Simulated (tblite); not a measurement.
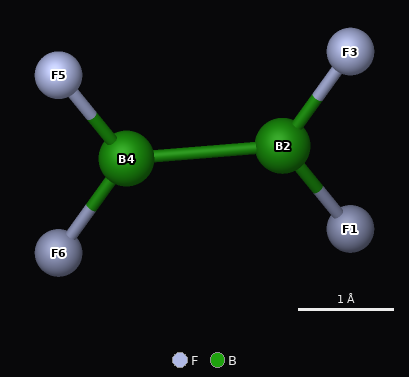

Fig. 1: The structure as given in the input (ball-and-stick view, seen at a tilt; atoms are numbered from 1 in the order of the input). Bond lengths as drawn: B–B 1.66 Å and B–F 1.33 Å.

**Frequency calculation of B2F4**

System: B2F4 (diboron tetrafluoride).
Method: GFN1-xTB, R-SCC (tblite 0.8.0).

The geometry was optimised with GFN1-xTB.

## Output
```
E = -23.55251025 Eh, max gradient 2.57e-05 Eh/bohr
mode   frequency/cm^-1   IR/(km/mol)
   1         -17.86          0.000
   2         122.89          5.579
   3         277.52         85.463
   4         310.75          0.000
   5         357.02          0.003
   6         488.01         71.513
   7         568.88          0.000
   8         646.91          0.000
   9        1103.32        402.407
  10        1261.52          0.001
  11        1279.88        787.433
  12        1367.52          0.000
imaginary modes: 1, zero-point energy 0.017734 Eh = 0.4826 eV
```

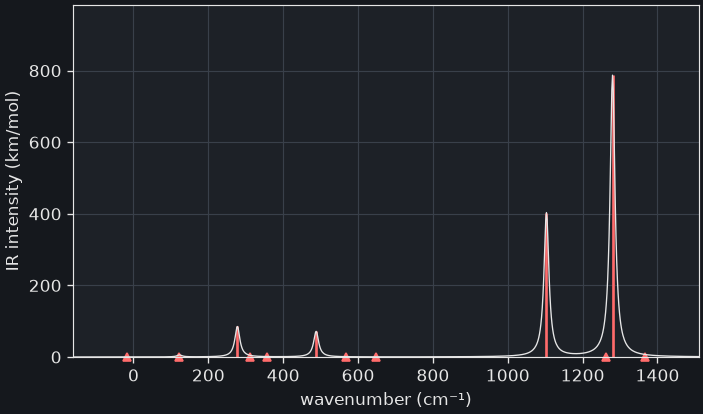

Fig. 2: Harmonic infrared spectrum, unscaled: sticks (degenerate modes added up, dark ones marked on the axis) with a Lorentzian envelope of 16 cm⁻¹ full width, scaled to the tallest stick; imaginary modes are drawn at negative wavenumbers. 12 modes from 18i to 1368 cm⁻¹, 1 imaginary beyond 8i (18i cm⁻¹): not a clean minimum; so soft a mode can be a shallow saddle, an incomplete relaxation or noise of the force constants. The strongest line is at 1280 cm⁻¹ (787 km/mol). All modes, in cm⁻¹ (km/mol): 18i (0.0), 123 (5.6), 278 (85), 311 (0.0), 357 (0.0), 488 (72), 569 (0.0), 647 (0.0), 1103 (402), 1262 (0.0), 1280 (787), 1368 (0.0).

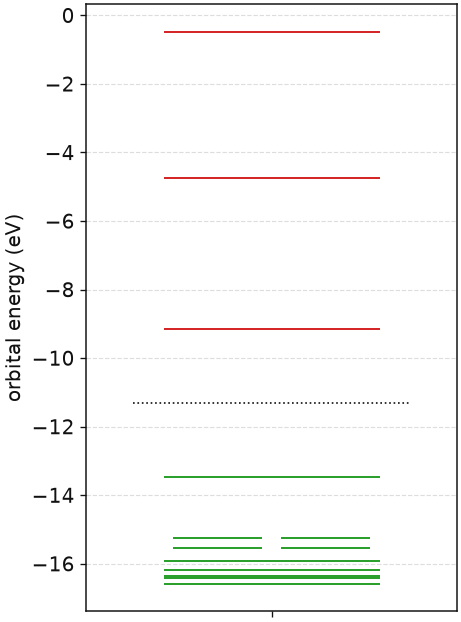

Fig. 3: Orbital energies near the frontier; the dotted line parts filled from empty levels, and levels within 0.02 eV of each other stand side by side. Highest filled −13.48 eV, lowest empty −9.16 eV, 4.32 eV apart.

This output came from the following input.

## Input (run.py)
```python
# GFN1-xTB harmonic vibrations
import json
import numpy as np
from tblite.interface import Calculator
from tblite.interface import symbols_to_numbers
from ase.data import atomic_masses

symbols = list(map(str, np.loadtxt("geom.xyz", skiprows=2, usecols=0, dtype=str, ndmin=1)))
numbers = np.array(symbols_to_numbers(symbols))
positions = np.loadtxt("geom.xyz", skiprows=2, usecols=(1, 2, 3), ndmin=2) / 0.529177210903

xtb = Calculator("GFN1-xTB", numbers, positions, charge=0, uhf=0)
xtb.set("verbosity", 0)
xtb.set("accuracy", 0.01)
wfn = xtb.singlepoint()
h = 0.005  # bohr
n = positions.size
H, D = np.zeros((n, n)), np.zeros((n, 3))
for a in range(n):
    g, d = [], []
    for sign in (1, -1):
        x = positions.ravel().copy()
        x[a] += sign * h
        xtb.update(x.reshape(-1, 3))
        y = xtb.singlepoint()
        g.append(y.get('gradient').ravel())
        d.append(y.get('dipole'))
    H[a], D[a] = (g[0] - g[1]) / (2 * h), (d[0] - d[1]) / (2 * h)
mass = np.repeat(atomic_masses[numbers], 3)
H = (H + H.T) / 2 / np.sqrt(np.outer(mass, mass))
# project out translations and rotations
com = positions - atomic_masses[numbers] @ positions / atomic_masses[numbers].sum()
T = [np.tile(v, len(numbers)) for v in np.eye(3)] + [np.cross(com, v).ravel() for v in np.eye(3)]
U, sv, _ = np.linalg.svd((np.array(T) * np.sqrt(mass)).T)
Q = U[:, (sv > 1e-3 * sv.max()).sum():]
w, V = np.linalg.eigh(Q.T @ H @ Q)
freq = np.sign(w) * np.sqrt(np.abs(w)) * 5140.487
inten = (((Q @ V).T / np.sqrt(mass)) @ D) ** 2
inten = inten.sum(axis=1) * 974.88
print(f"E = {wfn.get('energy'):.8f} Eh, max gradient {np.abs(wfn.get('gradient')).max():.2e} Eh/bohr")
print("mode   frequency/cm^-1   IR/(km/mol)")
for i, (v, s) in enumerate(zip(freq, inten), 1):
    print(f"{i:4d} {v:14.2f} {s:14.3f}")
zpe = freq[freq > 0].sum() / 2 / 219474.63
print(f"imaginary modes: {(freq < -10).sum()}, zero-point energy {zpe:.6f} Eh = {zpe * 27.211386:.4f} eV")
out = {k: np.asarray(wfn.get(k)).tolist() for k in ("energy", "gradient", "charges", "dipole", "orbital-energies", "orbital-occupations")}
out.update(symbols=symbols, positions=(positions * 0.529177210903).tolist(), frequencies=freq.tolist(), intensities=inten.tolist(), zpe=zpe)
json.dump(out, open("results.json", "w"))
```

## File geom.xyz
```
6

F      0.764414    -0.684542     1.613569
B      0.277744    -0.685804     0.377108
F      0.274386    -1.881496    -0.202548
B     -0.277730     0.685830    -0.377077
F     -0.767148     0.683933    -1.612455
F     -0.271666     1.882088     0.201383
```

Run as:
```bash
python run.py
```

## Summary

```csv
quantity,value
outcome,converged
total energy,−23.552510 hartree
basis functions,24
largest force,0.001 eV/Å
HOMO,−13.48 eV
LUMO,−9.16 eV
zero-point energy,0.017734 hartree
dipole moment,0.00 D
"wavenumbers, lowest and highest",18i and 1368 cm⁻¹
hardware,"1 thread of Arm Neoverse V1, 24 GiB of memory available, shared host"
peak memory,0.069 GiB
```

The tblite run behind this (6 atoms in its input) took 0.22 s of wall time on one thread of Arm Neoverse V1. The machine was shared with other jobs.
